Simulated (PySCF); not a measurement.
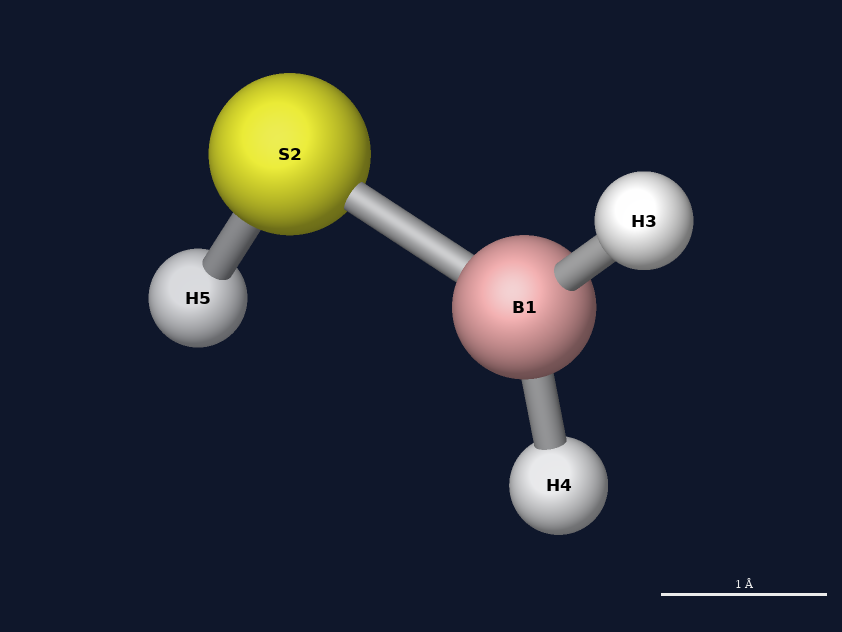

Orthographic view with a scale bar. Computed geometry: PBE0-D4/def2-TZVP optimisation. No frequency run is at hand to confirm it as a minimum.

Write Cartesian coordinates in Å in the frame of the picture: x to the right, y up, z towards the viewer, origin at the mean of the atomic positions.

```xyz
5
BH3S
B    0.49  -0.09   0.29
S   -0.93   0.84  -0.18
H    1.22   0.44   1.07
H    0.70  -1.17  -0.16
H   -1.49  -0.03  -1.03
```

The PBE0-D4/def2-TZVP relaxation behind this (5 atoms in its input) took 14 s (wall time) on 4 threads of Arm Neoverse V2. The host was shared, so the time is rough.
